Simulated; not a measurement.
## Electronic structure of C2H8AlN in real space

```xyz
12

C    -0.1122    1.3059   -0.5096
N    -0.0328   -0.0681   -0.0335
C     0.8031   -0.1960    1.1521
Al   -0.8660   -1.4440   -0.8168
H    -0.7485    1.3691   -1.3982
H    -0.5331    1.9749    0.2585
H     0.8826    1.6990   -0.7748
H     0.8408   -1.2381    1.4857
H     0.4172    0.4141    1.9849
H     1.8356    0.1358    0.9558
H    -1.7394   -1.1299   -2.1032
H    -0.6705   -2.8778   -0.1668
```

These are results of RKS B3LYP/6-31G* in the program, not measurements.

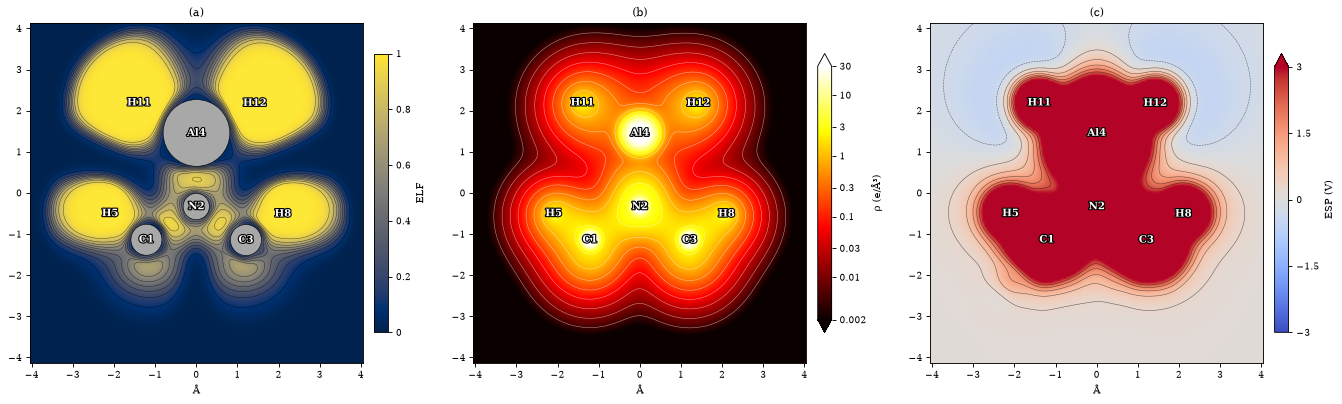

Figure 1. (a) electron localisation function; (b) electron density; (c) molecular electrostatic potential on the plane of atoms N2, Al4 and H12. Grey discs cover the atomic cores in the ELF map.

Question: Read the bonding off the picture.

Answer:
- Atoms in the plane: C, N, Al and H.
- C–N (1.46 Å): the density is about 1.9 e/Å³ at the midpoint; the ELF peaks at about 0.95 between the atoms, as expected for localised, covalent bonding.
- Al–N (1.79 Å): the density is about 0.8 e/Å³ at the midpoint; the ELF peaks at about 0.90 in the valence shell of N, 0.7 Å from its nucleus, and is about 0.65 at the midpoint.
- C–H (1.09 Å): the density is about 2 e/Å³ at the midpoint; the ELF climbs to about 1 towards the hydrogen, as it does in any bond to H; an ordinary covalent bond to hydrogen.
- Al–H (1.59 Å): ρ at the midpoint is about 0.53 e/Å³; the ELF climbs to about 1 towards the hydrogen.
- In this plane, outside the dense part of the molecule, the potential is most negative (−0.5 V) near H11 and H12.

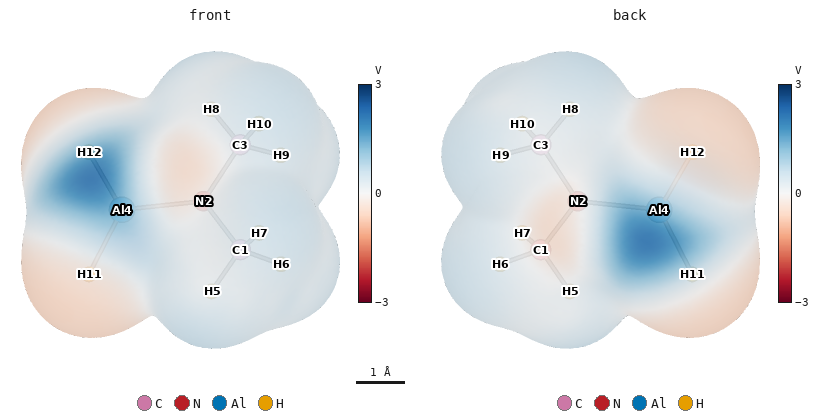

Figure 2. The molecular electrostatic potential painted on the density surface at 0.002 e/bohr³, seen from the front and from behind; red is negative and blue positive.

Question: Which sites attract a positive test charge, and which a negative one?

Answer: A positive charge is drawn to the negative regions and a negative charge to the positive ones. The most negative region (about −0.5 V) lies over H11 and H12, the most positive (about +2.1 V) over Al4.

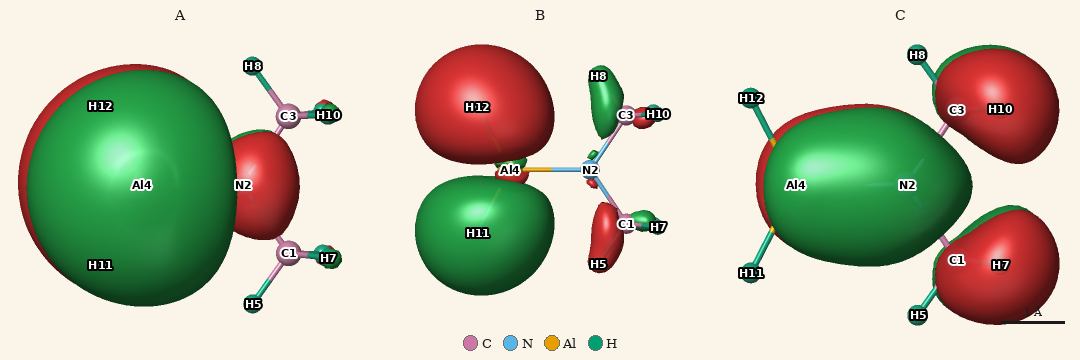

Figure 3. Three frontier orbitals at ±0.06 Å⁻³ᐟ² (green and red are the two phases), in no order.

Question: Which picture is the HOMO−1, the HOMO and the LUMO?

Answer: B is the HOMO−1 (−8.07 eV). It lies mainly on Al4 (about 35 %), H12 (about 30 %) and H11 (about 30 %). C is the HOMO (−6.07 eV). By Hirshfeld shares it lies mainly on N2 (about 55 %), Al4 (about 15 %), C1 (about 10 %) and C3 (about 10 %). A is the LUMO (−0.81 eV). Its weight (Hirshfeld) is mainly on Al4 (about 75 %) and N2 (about 10 %).

Question: What is the HOMO–LUMO gap?

Answer: 5.26 eV between the orbital energies.

The B3LYP/6-31G* relaxation behind this (12 atoms in its input) took 31 s (wall time) on one thread of Intel Xeon Platinum 8375C (Ice Lake), with a peak memory of 0.16 GiB. Command: `dft run input.yaml --threads 1 --pin off --max-ram 2048MiB --backend cpu --events-out ev --progress --plain --runs-dir out`. The host was shared with other jobs. The program was a development build.
